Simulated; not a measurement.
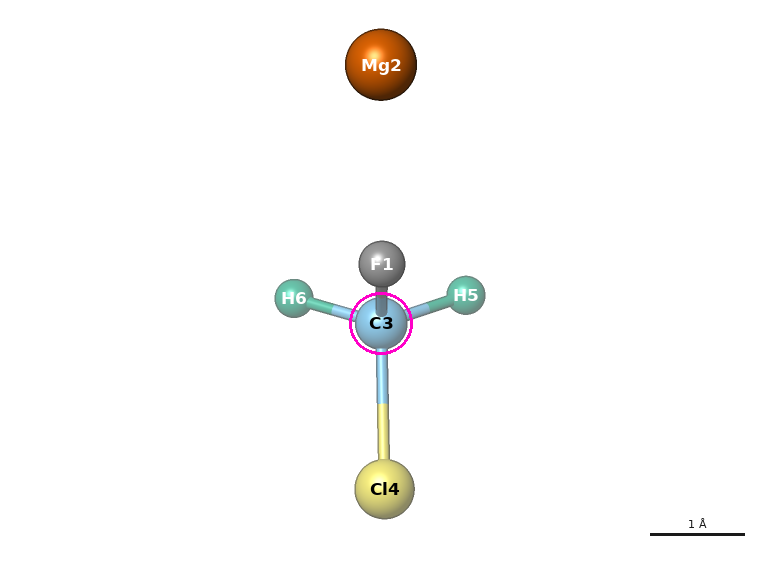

Orthographic view. Atoms fade into the background with distance from the viewer. The geometry was computed by an optimisation with PBE-D4/def2-SVP. No frequency run is at hand to confirm it as a minimum.

Name the neighbours of the circled atom.

Answer. The circled atom is C3; it is bonded to F1, Cl4, H5, H6.

Which atom is nearest the viewer?

Answer. Mg2, 2.5 Å in front of the mean position.

Of F1 and C3, which is nearer the viewer?

Answer. F1; the bond to C3 points away from the viewer, so it looks shorter than its 1.38 Å.

Which two atoms are farthest apart in space?

Answer. Mg2 and Cl4, 5.35 Å.

Cost: the run behind this (6 atoms in its input) took 24 s (wall time) on 2 threads of Arm Neoverse V2. The host was shared with other jobs. The program was a development build.
